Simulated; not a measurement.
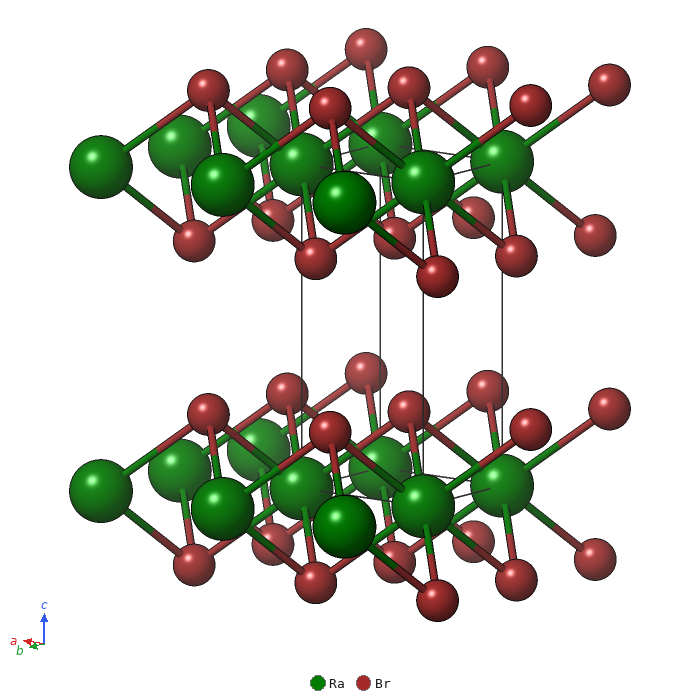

RaBr₂ (space group P-3m1, No. 164): the input geometry of an electronic-structure calculation (not necessarily at equilibrium); the starting structure was generated, so it need not be a known form of this composition.

Bonds are taken as Br–Ra below 4 Å; no other contact counts. Simplification: prune 0- and 1-connected atoms, fold 2-connected ones into links.

**What kind of net remains, and which atoms are its nodes?**

A binodal (3,6)-connected, two-periodic (layers) net: Br is a 3-connected node; Ra is a 6-connected node, in the ratio 2:1.

**Does the net have a name?**

It is the kgd net, known from the layers of CdI2 (1T type).

**How do the layers lie?**

The layers lie parallel to (001).

**Give the first four terms of the coordination sequence (nodes one, two, three … edges away).**

Br: 3, 12, 9, 24; Ra: 6, 6, 18, 12.

**How many nodes does the smallest cycle have?**

Four.

The simplified net, drawn on the atoms' positions. Nodes are coloured by element. One layer is drawn. Edges to nodes outside the piece are drawn as stubs.

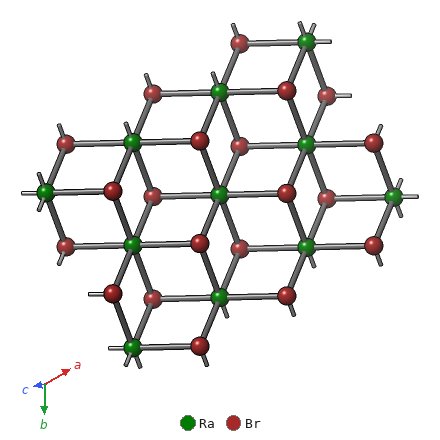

Timing: the PBE single point behind this (3 atoms in its input) took 6.8 s (wall time) on 2 threads (processor not recorded). The program was a development build.
